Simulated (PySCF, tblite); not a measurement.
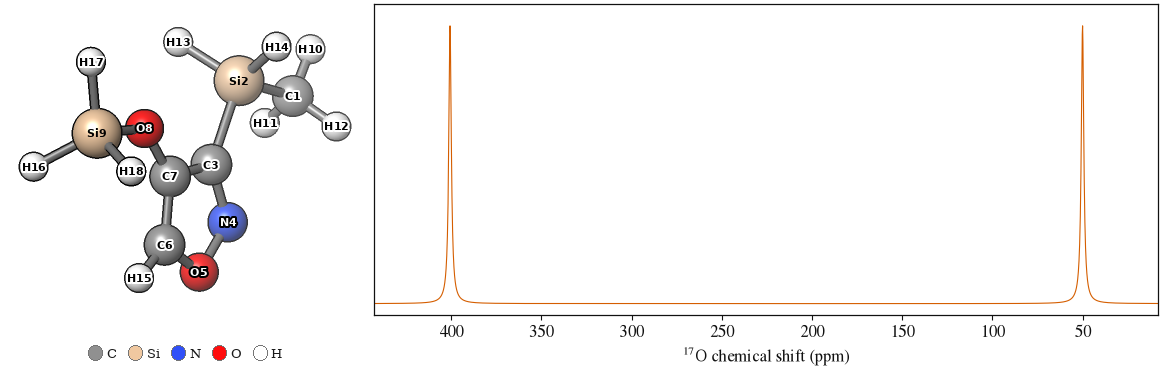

Spectrum and numbered structure of C₄H₉NO₂Si₂, SMILES C[SiH2]c1nocc1O[SiH3]. GIAO shifts, PBE0/pcSseg-1 with PySCF 2.14.0, at a GFN2-xTB geometry (a minimum by its frequencies), against H₂O for ¹⁷O computed at the same level (¹⁷O: a single water molecule, while the usual scale starts at liquid water and gives values some tens of ppm lower). Gas phase, fully decoupled, line heights follow the number of nuclei, widths are arbitrary (no quadrupolar broadening); values of one conformer, averaged over methyl-type rotors and exact or near symmetry; other conformers aren't averaged in.

Q: Assign the ¹⁷O signals to the numbered atoms.

A:
| δ (ppm) | nuclei | atoms |
| --- | --- | --- |
| 400.6 | 1 | O5 |
| 50.1 | 1 | O8 |

Note: the tight-binding geometry is rougher than a DFT one and adds to the error.

Time and hardware (inputs of 18 atoms): wall time 77 s, on one thread of Arm Neoverse N1. The hosts were shared with other jobs, which can slow a run.
